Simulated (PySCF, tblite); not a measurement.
# C3H8Ge2O: geometry, infrared bands and NMR shifts

Wanted: the infrared bands and NMR shifts of C3H8Ge2O (`O[C@@H]1C=[C]1[GeH2][GeH3]`), by calculation.

Programs: tblite 0.8.0 and PySCF 2.14.0, with density-fitted response routines of our own. Each step states its level of theory. These are calculated values for one molecule in the gas phase, unless marked as measured. Atoms are numbered from 0 throughout.

## 1. Starting geometry

14 atoms, charge 0, multiplicity 1; geometry from: force field or distance geometry start.

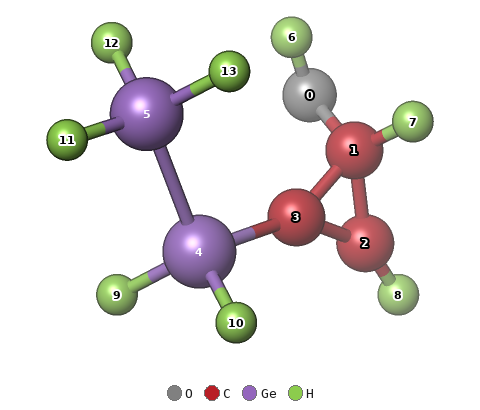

The starting geometry (oxygen grey, carbon red, germanium purple, hydrogen green), atoms numbered.

## 2. Geometry optimisation with GFN2-xTB

Job settings and geometry (Å):

```
{"job": {"kind": "relax", "xc": "GFN2-xTB", "basis": "xTB"}, "charge": 0, "multiplicity": 1}
O      1.795000     1.448700    -0.992500
C      1.692200     0.819600     0.238600
C      2.461800    -0.364600     0.303300
C      1.003600    -0.390900     0.181300
Ge    -0.641500    -1.377500     0.064500
Ge    -2.455900     0.179600    -0.101900
H      1.050900     2.119300    -1.003000
H      1.637200     1.421300     1.184100
H      3.412700    -0.872700     0.369800
H     -0.615400    -2.267200    -1.206700
H     -0.823800    -2.263100     1.314500
H     -3.792200    -0.596100    -0.221900
H     -2.253000     1.078200    -1.337200
H     -2.472300     1.065100     1.169900
```

On the command line:

```bash
> OMP_NUM_THREADS=1 python probes_run.py task.json out
```

This one command runs all jobs of the session in turn.

What it wrote:

```text
step      E/eV     max force
  0    -497.01924    5.985
  1    -497.88319    1.982
  2    -498.03701    1.761
  3    -498.12027    1.600
  4    -498.17108    0.570
  5    -498.20044    0.514
  6    -498.21722    0.314
  7    -498.22201    0.204
  8    -498.22679    0.187
  9    -498.23256    0.351
 10    -498.23827    0.320
 11    -498.24158    0.160
 12    -498.24298    0.080
 13    -498.24385    0.097
 14    -498.24491    0.137
 15    -498.24611    0.138
 16    -498.24711    0.085
 17    -498.24774    0.067
 18    -498.24820    0.072
 19    -498.24868    0.071
 20    -498.24918    0.072
 21    -498.24957    0.052
 22    -498.24985    0.047
 23    -498.25008    0.049
 24    -498.25035    0.051
 25    -498.25062    0.039
 26    -498.25086    0.051
 27    -498.25106    0.049
 28    -498.25124    0.038
 29    -498.25137    0.030
 30    -498.25143    0.017
 31    -498.25146    0.016
 32    -498.25149    0.017
 33    -498.25152    0.016
 34    -498.25154    0.015
 35    -498.25156    0.012
 36    -498.25158    0.016
 37    -498.25161    0.023
 38    -498.25165    0.024
 39    -498.25170    0.019
 40    -498.25175    0.016
 41    -498.25179    0.015
 42    -498.25185    0.021
 43    -498.25192    0.028
 44    -498.25202    0.027
 45    -498.25210    0.024
 46    -498.25218    0.021
 47    -498.25226    0.023
 48    -498.25234    0.022
 49    -498.25244    0.027
 50    -498.25255    0.026
 51    -498.25269    0.037
 52    -498.25281    0.041
 53    -498.25289    0.035
 54    -498.25294    0.035
 55    -498.25300    0.024
 56    -498.25306    0.027
 57    -498.25316    0.038
 58    -498.25325    0.036
 59    -498.25333    0.021
 60    -498.25337    0.020
 61    -498.25341    0.018
 62    -498.25349    0.029
 63    -498.25366    0.048
 64    -498.25405    0.070
 65    -498.25483    0.105
 66    -498.25624    0.139
 67    -498.25817    0.131
 68    -498.25974    0.137
 69    -498.26005    0.305
 70    -498.25067    0.598
 71    -498.26523    0.271
 72    -498.26717    0.140
 73    -498.26972    0.151
 74    -498.27572    0.233
 75    -498.27691    0.144
 76    -498.27916    0.261
 77    -498.28167    0.167
 78    -498.28469    0.194
 79    -498.28669    0.098
 80    -498.28811    0.223
 81    -498.28942    0.134
 82    -498.29041    0.190
 83    -498.29225    0.124
 84    -498.29369    0.126
 85    -498.29577    0.387
 86    -498.29564    0.280
 87    -498.29876    0.194
 88    -498.29972    0.160
 89    -498.30085    0.234
 90    -498.30219    0.119
 91    -498.30421    0.312
 92    -498.30876    0.296
 93    -498.31901    0.235
 94    -498.16290    3.229
 95    -498.32451    0.303
 96    -498.32805    0.220
 97    -498.31779    1.219
 98    -498.33576    0.107
 99    -498.33869    0.113
100    -498.33917    0.617
101    -498.34272    0.140
102    -498.34414    0.159
103    -498.34695    0.642
104    -498.35271    0.138
105    -498.35567    0.142
106    -498.35197    1.064
107    -498.36416    0.158
108    -498.36720    0.092
109    -498.36793    0.623
110    -498.37239    0.103
111    -498.37357    0.112
112    -498.37612    0.178
113    -498.37723    0.151
114    -498.38091    0.149
115    -498.38462    0.193
116    -498.38915    0.254
117    -498.39278    0.181
118    -498.39318    0.646
119    -498.39929    0.143
120    -498.40165    0.133
121    -498.40704    0.308
122    -498.40898    0.158
123    -498.41310    0.145
124    -498.41645    0.324
125    -498.41931    0.225
126    -498.42091    0.128
127    -498.42303    0.096
128    -498.42395    0.096
129    -498.42561    0.102
130    -498.42707    0.116
131    -498.42887    0.105
132    -498.43016    0.100
133    -498.43131    0.098
134    -498.43249    0.102
135    -498.43331    0.136
136    -498.43396    0.126
137    -498.43442    0.123
138    -498.43496    0.089
139    -498.43555    0.094
140    -498.43610    0.059
141    -498.43647    0.097
142    -498.43680    0.051
143    -498.43707    0.045
144    -498.43739    0.049
145    -498.43760    0.037
146    -498.43784    0.031
147    -498.43804    0.029
148    -498.43821    0.034
149    -498.43836    0.041
150    -498.43852    0.052
151    -498.43872    0.050
152    -498.43896    0.045
153    -498.43919    0.029
154    -498.43935    0.032
155    -498.43944    0.034
156    -498.43951    0.027
157    -498.43958    0.024
158    -498.43965    0.022
159    -498.43972    0.019
160    -498.43979    0.023
161    -498.43989    0.026
162    -498.44003    0.031
163    -498.44019    0.026
164    -498.44032    0.019
165    -498.44040    0.020
166    -498.44047    0.022
167    -498.44057    0.029
168    -498.44070    0.036
169    -498.44086    0.043
170    -498.44100    0.036
171    -498.44112    0.033
172    -498.44123    0.035
173    -498.44134    0.028
174    -498.44143    0.026
175    -498.44150    0.021
176    -498.44155    0.032
177    -498.44162    0.025
178    -498.44170    0.024
179    -498.44175    0.020
180    -498.44178    0.014
181    -498.44179    0.008
```

The steps of the relaxation: (not every step is listed)

```
step  energy from step 0 (eV)  largest force (eV/Å)
   0                   0.0000                5.9848
   1                  -0.8639                1.9815
   2                  -1.0178                1.7610
   3                  -1.1010                1.6003
   4                  -1.1518                0.5703
   5                  -1.1812                0.5136
   6                  -1.1980                0.3143
   7                  -1.2028                0.2043
   8                  -1.2075                0.1869
  24                  -1.2311                0.0505
  40                  -1.2325                0.0160
  56                  -1.2338                0.0272
  72                  -1.2479                0.1400
  88                  -1.2805                0.1598
 104                  -1.3335                0.1384
 120                  -1.3824                0.1331
 136                  -1.4147                0.1259
 152                  -1.4197                0.0453
 168                  -1.4215                0.0356
 176                  -1.4223                0.0316
 177                  -1.4224                0.0249
 178                  -1.4225                0.0242
 179                  -1.4225                0.0199
 180                  -1.4225                0.0138
 181                  -1.4226                0.0081
```

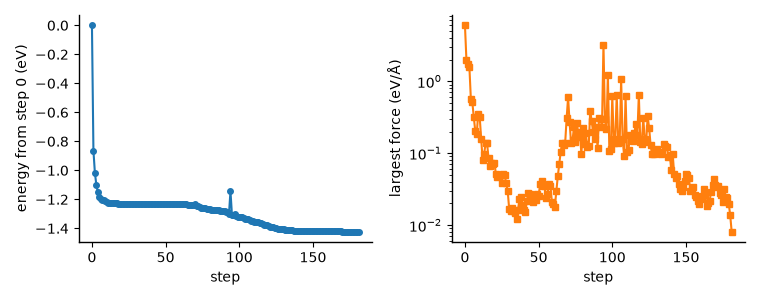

Energy and largest force along the relaxation.

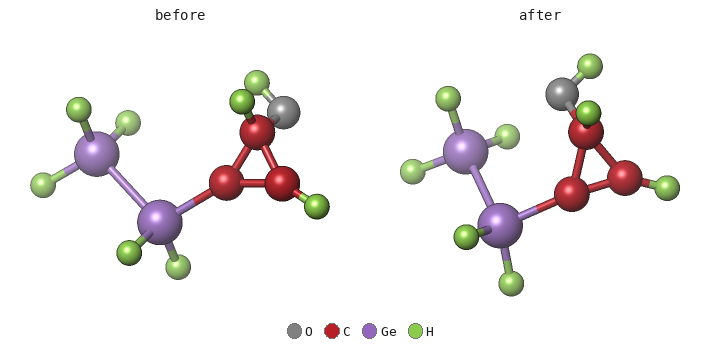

The geometry before (left) and after (right).

Distances of close pairs at the start and the end, largest changes first:

```
   bond  before (Å)  after (Å)  change (Å)
  C2–C3       1.464      1.314      -0.150
  C1–C3       1.394      1.504      +0.110
  C1–C2       1.414      1.476      +0.062
Ge5–H13       1.550      1.489      -0.061
Ge5–H12       1.541      1.493      -0.047
 Ge4–H9       1.552      1.511      -0.041
  O0–H6       1.002      0.963      -0.039
Ge5–H11       1.550      1.512      -0.037
```

The final coordinates are the input of the step that follows.

## 3. Infrared spectrum with GFN2-xTB

Job settings and geometry (Å):

```
{"job": {"kind": "ir", "xc": "GFN2-xTB", "basis": "xTB"}, "charge": 0, "multiplicity": 1}
O      0.521162     1.620951     0.013382
C      1.438797     0.700134     0.569840
C      2.148529    -0.242545    -0.317155
C      1.110967    -0.744586     0.313251
Ge    -0.613597    -1.565065     0.350249
Ge    -1.977162     0.220601    -0.435606
H      0.985286     2.352597    -0.407026
H      1.855366     1.039853     1.514717
H      2.950675    -0.359373    -1.004894
H     -0.554465    -2.822653    -0.484715
H     -0.847217    -2.025916     1.767321
H     -3.380390    -0.275367    -0.704142
H     -1.508862     0.761074    -1.746752
H     -2.129767     1.339822     0.534430
```

What it wrote:

```text
mode    cm-1     km/mol
  1      53.7      0.39
  2     108.9      2.19
  3     136.6     16.24
  4     181.8     11.99
  5     209.5     73.46
  6     245.3     38.40
  7     258.2      2.74
  8     323.6     42.51
  9     423.9     45.29
 10     451.1      2.55
 11     454.2     20.18
 12     465.4      1.50
 13     527.8      5.18
 14     596.6    404.33
 15     615.3    204.32
 16     671.8     63.55
 17     765.3    474.69
 18     844.5     35.84
 19     856.0    198.53
 20     881.6    146.51
 21     906.9      2.09
 22     943.1      8.14
 23     960.9     16.97
 24     978.9    104.05
 25    1176.4    118.51
 26    1215.7      4.83
 27    1284.0     15.64
 28    1762.2     18.47
 29    1878.1    365.76
 30    1898.3    315.39
 31    1949.4    512.89
 32    2021.9    419.88
 33    2083.1    494.53
 34    2958.8     83.62
 35    3213.7      6.29
 36    3529.1      7.66
```

Which atoms move in the most intense modes:

```
cm⁻¹  km/mol                                   atoms
 597   404.3                                 H9 70 %
 615   204.3                                H10 77 %
 765   474.7  H12 23 %, H13 23 %, H11 18 %, H10 16 %
1878   365.8                       H9 54 %, H10 32 %
1898   315.4                                H11 78 %
1949   512.9                       H10 62 %, H9 36 %
2022   419.9            H12 68 %, H13 20 %, H11 11 %
2083   494.5                      H13 74 %, H12 23 %
```

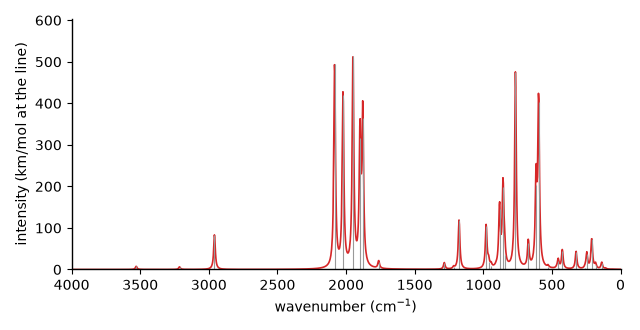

The infrared spectrum from these modes, unscaled. Lines are broadened to a width of 14 cm⁻¹ (Lorentzian).

## 4. Nuclear shieldings: PBE0/pcSseg-1

The job, as its differences from that of step 3:

```diff
@@ -1,2 +1,2 @@
-{"job": {"kind": "ir", "xc": "GFN2-xTB", "basis": "xTB"}, "charge": 0, "multiplicity": 1}
+{"job": {"kind": "nmr", "xc": "PBE0", "basis": "pcSseg-1"}, "charge": 0, "multiplicity": 1}
 O      0.521162     1.620951     0.013382
```

With the program's defaults for keys left out, this is: GIAO PBE0/pcSseg-1 NMR shielding, non-relativistic, gas phase.

What it wrote:

```text
coarse grid: 55328 points
cycle   1  E = -4346.9084600167  dE = -4.650e-01  |g| = 1.313e+00  |ddm| = 3.626e+00
cycle   2  E = -4346.8174717266  dE =  9.099e-02  |g| = 1.420e+00  |ddm| = 1.557e+00
cycle   3  E = -4347.0426589556  dE = -2.252e-01  |g| = 1.966e-01  |ddm| = 1.072e+00
cycle   4  E = -4347.0484883050  dE = -5.829e-03  |g| = 7.937e-02  |ddm| = 1.814e-01
cycle   5  E = -4347.0493614483  dE = -8.731e-04  |g| = 1.237e-02  |ddm| = 6.533e-02
cycle   6  E = -4347.0493908401  dE = -2.939e-05  |g| = 6.490e-03  |ddm| = 1.619e-02
cycle   7  E = -4347.0494005425  dE = -9.702e-06  |g| = 1.352e-03  |ddm| = 5.694e-03
final grid: 113888 points
cycle   8  E = -4347.0494318590  dE =  6.466e-07  |g| = 2.170e-03  |ddm| = 3.534e-03
cycle   9  E = -4347.0494292128  dE =  2.646e-06  |g| = 3.932e-03  |ddm| = 5.220e-03
cycle  10  E = -4347.0494330310  dE = -3.818e-06  |g| = 3.402e-04  |ddm| = 3.339e-03
cycle  11  E = -4347.0494330622  dE = -3.128e-08  |g| = 5.284e-05  |ddm| = 3.588e-04
cycle  12  E = -4347.0494330627  dE = -4.356e-10  |g| = 1.018e-05  |ddm| = 4.551e-05
converged SCF energy = -4347.0494330627

GIAO shielding tensors (ppm)
atom      isotropic    diamagn.    paramagn.     s11        s22        s33       span
  0 O      251.959     393.139    -141.180    218.868    236.775    300.235     81.367
  1 C      137.224     242.374    -105.150     79.233     93.513    238.926    159.692
  2 C       39.478     260.523    -221.046   -112.179     52.335    178.278    290.457
  3 C       49.208     258.311    -209.103    -87.502     32.798    202.329    289.831
  4 Ge    1582.641    2754.021   -1171.380   1524.371   1581.524   1642.028    117.657
  5 Ge    1644.383    2754.403   -1110.021   1610.011   1637.667   1685.470     75.459
  6 H       30.438      32.245      -1.807     21.506     27.136     42.672     21.165
  7 H       27.592      29.993      -2.401     21.610     25.186     35.981     14.371
  8 H       23.050      33.610     -10.560     17.804     24.993     26.352      8.548
  9 H       27.191      27.831      -0.641     20.256     21.860     39.456     19.200
 10 H       27.053      28.020      -0.967     20.811     21.246     39.101     18.290
 11 H       28.326      28.238       0.088     20.967     22.391     41.621     20.654
 12 H       28.380      29.058      -0.677     21.207     24.462     39.473     18.267
 13 H       27.959      28.852      -0.893     20.736     23.728     39.413     18.677
```

Wall time 41 s (1 thread of Arm Neoverse V2, shared host); peak memory 0.79 GiB.

Shifts follow as δ = σ(reference) − σ, with reference shieldings (ppm) from runs at the same level and on the same kind of geometry: ¹H TMS 31.72, ¹³C TMS 186.9, ¹⁷O H2O 336.1, ⁷³Ge GeMe4 1331. The references are single molecules in the gas phase, so shifts against H2O, NH3, PH3, H3PO4 or CFCl3 are not on the usual liquid scales and can be off by tens of ppm. Atoms listed in one row are averaged.

```
        atoms                               environment  σ (ppm)  δ (ppm)
           C2                                 alkene CH     39.5    147.4
           C3           fully substituted alkene carbon     49.2    137.7
           C1                three-membered-ring carbon    137.2     49.7
           H8                  hydrogen on an alkene CH    23.05     8.67
          H10   hydrogen on a germanium bonded to C, Ge    27.05     4.66
           H9   hydrogen on a germanium bonded to C, Ge    27.19     4.53
           H7  hydrogen on a three-membered-ring carbon    27.59     4.12
H11, H12, H13      hydrogen on a germanium bonded to Ge    28.22     3.50
           H6             hydrogen on an alcohol oxygen    30.44     1.28
           O0                            alcohol oxygen    252.0     84.1
          Ge4            germanium bonded to C, Ge, 2 H     1583     -252
          Ge5               germanium bonded to Ge, 3 H     1644     -313
```

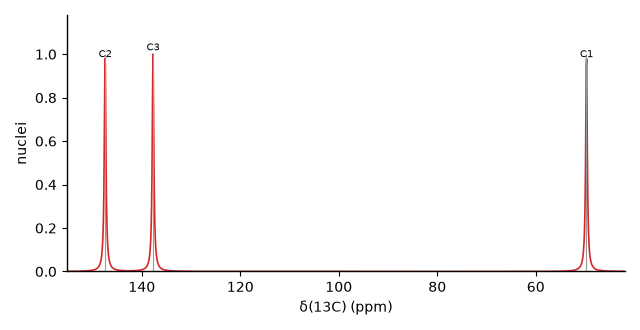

¹³C lines at the computed shifts, without couplings. Lines are broadened to a width of 0.39 ppm (Lorentzian).

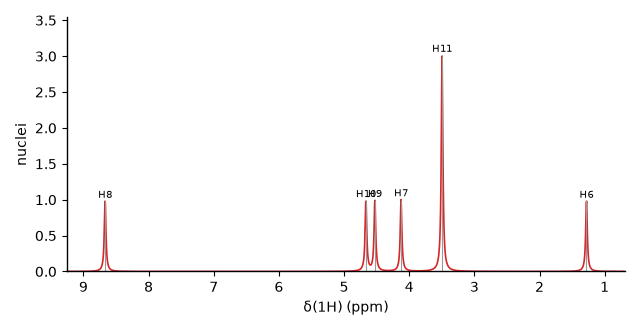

¹H lines at the computed shifts, without couplings. Lines are broadened to a width of 0.03 ppm (Lorentzian).

The run also stored atomic charges by several schemes (e):

```
atoms  Mulliken    IAO  Hirshfeld  ESP fit
   O0     -0.45  -0.56      -0.20    -0.57
   C1      0.10   0.05       0.00     0.14
   C2     -0.13  -0.16      -0.05    -0.28
   C3     -0.27  -0.24      -0.11    -0.12
  Ge4      0.29   0.39       0.26     0.27
  Ge5      0.05   0.24       0.20     0.15
```

ESP fit charges:

O0 -0.57; C1 0.14; C2 -0.28; C3 -0.12; Ge4 0.27; Ge5 0.15; H6 0.40; H7 0.05; H8 0.21; H9 -0.06; H10 -0.06; H11 -0.09; H12 -0.03; H13 -0.03

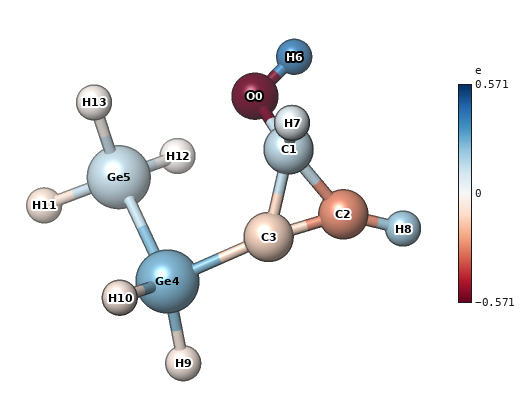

ESP fit charges, as colours on the atoms.

Mayer bond orders: O0–C1 0.95, C1–C2 0.95, C2–C3 1.68, C3–Ge4 0.82, Ge4–Ge5 0.91, C3–C1 0.91.

Ring of atoms C1, C2, C3: NICS(0) -28.9, NICS(1) -9.7, NICS(1)zz -19.3 ppm (means of both faces; NICS(1) differs between them: -10.8 and -8.5).

The two faces differ (NICS(1)zz -23.0 and -15.6 ppm).

In rings of three or four atoms NICS is ruled by the nearby σ bonds, so it says little on aromaticity.

Orbitals, density, ELF and potential are computed afterwards from the orbital file.

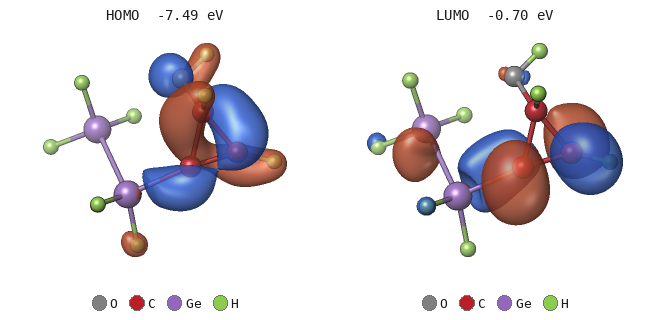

PBE0/pcSseg-1 orbitals near the gap, drawn at the value that encloses 70 % of each; the two colours are the two signs.

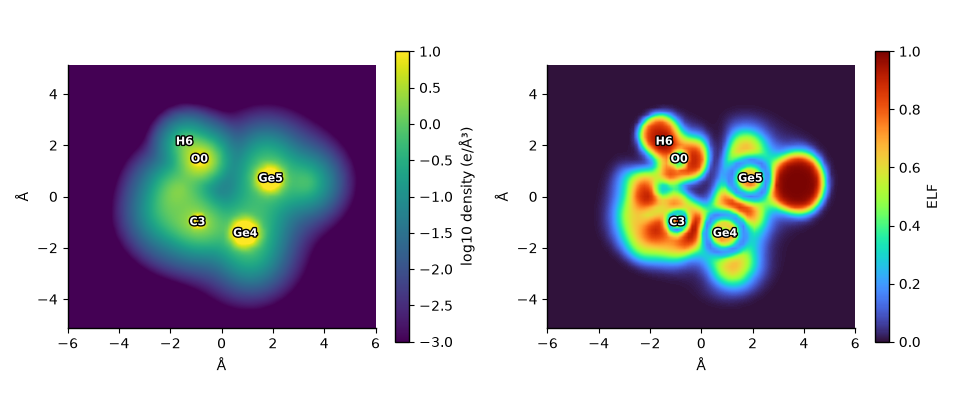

Density (left) and ELF (right) in a plane through or near 5 of the atoms.

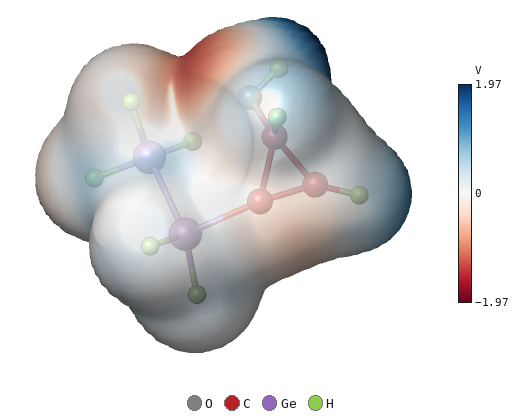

Electrostatic potential on the surface of density 0.002 e/bohr³; red is low, blue high. It runs from -1.06 V near O0 to 1.97 V near H6.

## 5. Summary of results

| quantity | value |
| --- | --- |
| strongest single infrared mode (GFN2-xTB) | 1949 cm⁻¹, 513 km/mol |
| zero-point energy (GFN2-xTB) | 54.1 kcal/mol |
| ¹³C shifts against TMS (PBE0/pcSseg-1) | 147.4, 137.7, 49.7 ppm |
| ¹H shifts against TMS (PBE0/pcSseg-1, means over atoms taken as alike) | 8.67, 4.66, 4.53, 4.12, 3.50, 1.28 ppm |
| ¹⁷O shifts against H2O (PBE0/pcSseg-1) | 84.1 ppm |
| ⁷³Ge shifts against GeMe4 (PBE0/pcSseg-1) | -252, -313 ppm |
| surface potential, least and greatest | -1.06 V and 1.97 V |

What this shows: Over 181 steps the energy fell by 1.423 eV; of the close pairs, C2–C3 changed most, 1.464 to 1.314 Å. No mode is imaginary among the 36: a minimum at this level. The strongest single mode, at 1949 cm⁻¹, moves mainly H10 and H9. Unscaled tight-binding wavenumbers are off by several per cent, some by more. Its intensities can rank the bands wrongly. At PBE0/pcSseg-1, counted by nearest atom on the grid, the HOMO lies on C1, C2, C3 about 21 % each; O0 9 %, the LUMO on C2, C3 about 32 % each; H8 9 %. Spin-orbit coupling is left out, which matters for shieldings and couplings at and beside the heavy atoms.
